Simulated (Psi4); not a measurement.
**C2HS (SMILES [CH]=C=S) at UBLYP/cc-pVTZ**

What is the energy change on altering one bond length of C2HS at UBLYP/cc-pVTZ? 

The calculation is run with Psi4 1.11.

**1. The structure to begin with**

C2HS: 4 atoms, total charge 0, spin state doublet. SMILES: `[CH]=C=S`. Geometry: relaxed at GFN2-xTB.

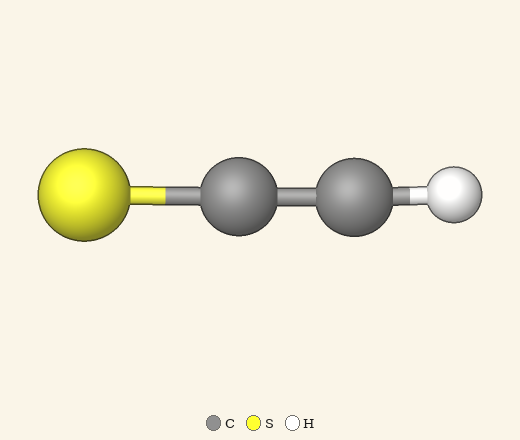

The structure, seen from a chosen angle (carbon grey, sulfur yellow, hydrogen white).

**2. Energy and gradient at UBLYP/cc-pVTZ**

c2hs.dat reads:

```
memory 1600 MB

molecule m {
  0 2
  C     -0.332660     0.586060    -0.336580
  C      0.202990    -0.370140     0.193190
  S      0.912210    -1.646090     0.911530
  H     -0.782530     1.430180    -0.768140
  units angstrom
  symmetry c1
  no_reorient
  no_com
}

set globals {
  reference            uks
  puream               true
  e_convergence        1e-09
  d_convergence        1e-08
  scf_type             pk
  dft_radial_points    99
  dft_spherical_points 590
  maxiter              200
}

E, wfn = gradient("blyp/cc-pVTZ", return_wfn=True)
oeprop(wfn, "LOWDIN_CHARGES", "QUADRUPOLE", "MAYER_INDICES", title="BLYP")
```

Run with:

```
$ psi4 c2hs.dat c2hs.out -n 1
```

c2hs.out:

```text
Psi4 1.11 release

gradient() will perform analytic gradient computation.

   => Loading Basis Set <=

    Name: CC-PVTZ
    Role: ORBITAL
    Keyword: BASIS

         ---------------------------------------------------------
                                   SCF
                              UKS Reference
                        1 Threads,   1525 MiB Core
         ---------------------------------------------------------

  ==> Geometry <==

    Molecular point group: c1
    Full point group: C1

    Geometry (in Angstrom), charge = 0, multiplicity = 2:

[... 135 lines left out ...]
   @UKS iter SAD:  -474.53978563467962   -4.74540e+02   0.00000e+00
[... 7 lines left out ...]
   @UKS iter   8:  -474.92661007830327   -5.36252e-05   1.69437e-05 DIIS
[... 7 lines left out ...]
   @UKS iter  16:  -474.92661371994348   -1.65301e-10   5.88471e-08 DIIS
[... 7 lines left out ...]
   @UKS iter  24:  -474.92661375288122    1.06828e-08   4.97421e-07 DIIS
[... 7 lines left out ...]
   @UKS iter  32:  -474.92661378110517   -2.52953e-11   1.77999e-08 DIIS
[... 15 lines left out ...]
   @S   Observed:                5.000000000E-01
[... 53 lines left out ...]
    VV10 Nonlocal Energy =                  0.0000000000000000
[... 142 lines left out ...]
 Dipole Z            :        -24.6907282           24.4832917           -0.2074365
[... 31 lines left out ...]
  Alpha Contribution:
  Irrep: 1 Size: 4 x 4

                 1                   2                   3                   4

    1     0.00000000000000     1.17564677035814     0.09291652510323     0.47663265435141
    2     1.17564677035814     0.00000000000000     0.74352178403538     0.01387198376040
    3     0.09291652510323     0.74352178403538     0.00000000000000     0.00474424147578
    4     0.47663265435141     0.01387198376040     0.00474424147578     0.00000000000000

  Beta Contribution:
  Irrep: 1 Size: 4 x 4

                 1                   2                   3                   4

    1     0.00000000000000     0.97888670630975     0.17236782847830     0.47339942958595
    2     0.97888670630975     0.00000000000000     0.93918192258090     0.01063334420226
    3     0.17236782847830     0.93918192258090     0.00000000000000     0.00448492670220
    4     0.47339942958595     0.01063334420226     0.00448492670220     0.00000000000000

  Atomic Valences:

 #  #
 Irrep: 1
      1:    3.369849914186782
      2:    3.861742511246820
      3:    1.957217228375774
      4:    0.983766580077989

    Psi4 run time: 0:00:53.03
```

It took 54 s on 1 thread of Intel Xeon 6975P-C (Granite Rapids), shared host; peak memory 0.78 GiB.

**3. The distorted shape: a single-point energy at UBLYP/cc-pVTZ**

c2hs.json reads:

```json
{
 "schema_name": "qcschema_input",
 "schema_version": 1,
 "molecule": {
  "schema_name": "qcschema_molecule",
  "schema_version": 2,
  "symbols": ["C", "C", "S", "H"],
  "geometry": [-0.50109112, 0.86817231, -0.51368992, 0.51114068, -0.93878381, 0.48743029, 1.85137224, -3.34997986, 1.84489615, -1.47876738, 2.70264851, -1.45157423],
  "molecular_charge": 0,
  "molecular_multiplicity": 2,
  "fix_symmetry": "c1"
 },
 "driver": "energy",
 "model": {
  "method": "blyp",
  "basis": "cc-pVTZ"
 },
 "keywords": {
  "reference": "uks",
  "puream": true,
  "e_convergence": 1e-09,
  "d_convergence": 1e-08,
  "scf_type": "pk",
  "dft_radial_points": 99,
  "dft_spherical_points": 590,
  "maxiter": 200
 }
}
```

Run with:

```
$ psi4 --qcschema c2hs.json -n 1 --memory 1600MB
```

stdout:

```text
Psi4 1.11 release

   => Loading Basis Set <=

    Name: CC-PVTZ
    Role: ORBITAL
    Keyword: BASIS

         ---------------------------------------------------------
                                   SCF
                              UKS Reference
                        1 Threads,   1525 MiB Core
         ---------------------------------------------------------

  ==> Geometry <==

    Molecular point group: c1
    Full point group: C1

    Geometry (in Bohr), charge = 0, multiplicity = 2:

[... 139 lines left out ...]
   @UKS iter   4:  -474.77191344509839    9.85798e-02   4.33408e-03 ADIIS/DIIS
[... 8 lines left out ...]
   @UKS iter  13:  -474.91602664914217   -3.85569e-10   6.80085e-08 DIIS
[... 8 lines left out ...]
   @UKS iter  22:  -474.91602668312322   -1.61917e-08   9.69851e-07 DIIS
[... 8 lines left out ...]
   @UKS iter  31:  -474.91602668590087    8.52026e-10   1.87162e-07 DIIS
[... 8 lines left out ...]
   @UKS iter  40:  -474.91602669527043   -1.24589e-09   4.13649e-08 DIIS
[... 16 lines left out ...]
   @S   Observed:                5.000000000E-01
[... 54 lines left out ...]
    Total Energy =                       -474.9160266955078100
[... 10 lines left out ...]
Computation Completed

Properties will be evaluated at   0.000000,   0.000000,   0.000000 [a0]

Properties computed using the SCF density matrix

 Multipole Moments:

 ------------------------------------------------------------------------------------
     Multipole            Electronic (a.u.)      Nuclear  (a.u.)        Total (a.u.)
 ------------------------------------------------------------------------------------

 L = 1.  Multiply by 2.5417464519 to convert [e a0] to [Debye]
 Dipole X            :          0.9765580           -1.2253387           -0.2487807
 Dipole Y            :         -1.7656278            2.2359233            0.4702955
 Dipole Z            :          0.9672300           -1.2064306           -0.2392006
 Magnitude           :                                                    0.5833409

 ------------------------------------------------------------------------------------

	total time  =         47 seconds =       0.78 minutes

    Psi4 run time: 0:00:47.73
```

The result, in JSON:

```text
{
 "driver": "energy",
 "model": {
  "method": "blyp",
  "basis": "cc-pVTZ"
 },
 "success": true,
 "return_result": -474.9160266955078,
 "properties": {
  "calcinfo_nbasis": 108,
  "calcinfo_nmo": 108,
  "calcinfo_nalpha": 15,
  "calcinfo_nbeta": 14,
  "calcinfo_natom": 4,
  "nuclear_repulsion_energy": 70.76539290517718,
  "return_energy": -474.9160266955078,
  "scf_one_electron_energy": -792.7166075409183,
  "scf_two_electron_energy": 283.7730229113348,
  "scf_xc_energy": -36.73783497110154,
  "scf_dipole_moment": [-0.2487807117995463, 0.47029551302959716, -0.23920058684162715],
  "scf_total_energy": -474.9160266955078,
  "scf_iterations": 43
 }
}
```

It took 49 s on 1 thread of Intel Xeon 6975P-C (Granite Rapids), shared host; peak memory 0.78 GiB.

**4. Results**

At UBLYP/cc-pVTZ:

```
                                                         quantity          value
                                        first shape: total energy  -474.92661 Eh
                                       first shape: dipole moment         1.29 D
                  first shape: HOMO energy (highest over α and β)       -5.52 eV
                   first shape: LUMO energy (lowest over α and β)       -5.32 eV
                                                first shape: ⟨S²⟩          0.756
                            first shape: largest force on an atom     1.724 eV/Å
                                    distorted shape: total energy  -474.91603 Eh
                                   distorted shape: dipole moment         1.48 D
              distorted shape: HOMO energy (highest over α and β)       -5.48 eV
               distorted shape: LUMO energy (lowest over α and β)       -5.28 eV
                                            distorted shape: ⟨S²⟩          0.757
energy change with the C1–H4 bond stretched from 1.049 to 1.207 Å       0.288 eV
```

**Reading.** With the C1–H4 bond stretched from 1.049 to 1.207 Å the energy rises by 0.29 eV (6.6 kcal/mol). The first shape isn't relaxed at this level, so the change isn't measured from a minimum. The largest force (first shape) is 1.72 eV/Å: the shape isn't a stationary point for this species at this level.
